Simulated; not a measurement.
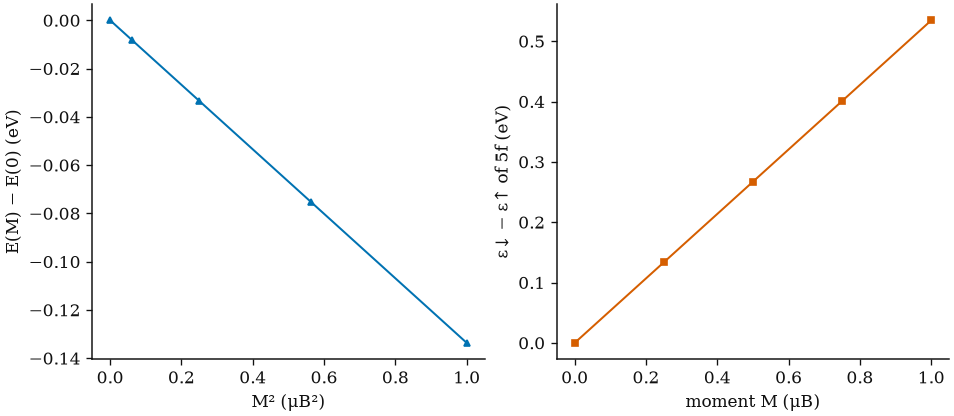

For Th³⁺ in [Rn] 5f1, the spin moment of the 5f shell is fixed at a series of values. Level of theory: scalar-relativistic Kohn-Sham, PBEsol, spin-polarised, spherical densities, finite nucleus. Computed with the in-house radial solver. The plot shows the energy and the exchange splitting.

Q: What is the spin-polarisation energy, and which exchange integral follows?

A: The energy falls with the moment, to −0.134 eV at M = 1 μB, the largest moment run; with one electron or hole in the shell the exact energy would hardly depend on M, so most of the fall is the functional's fractional-spin error. A fit E = −I M²/4 gives an exchange integral I of about 0.53 eV, and the exchange splitting grows nearly in proportion to M, to 0.535 eV (0.53 eV per μB).

Timing: 5 timed runs behind this took 0.24 s of wall time each, on one thread (processor not recorded).
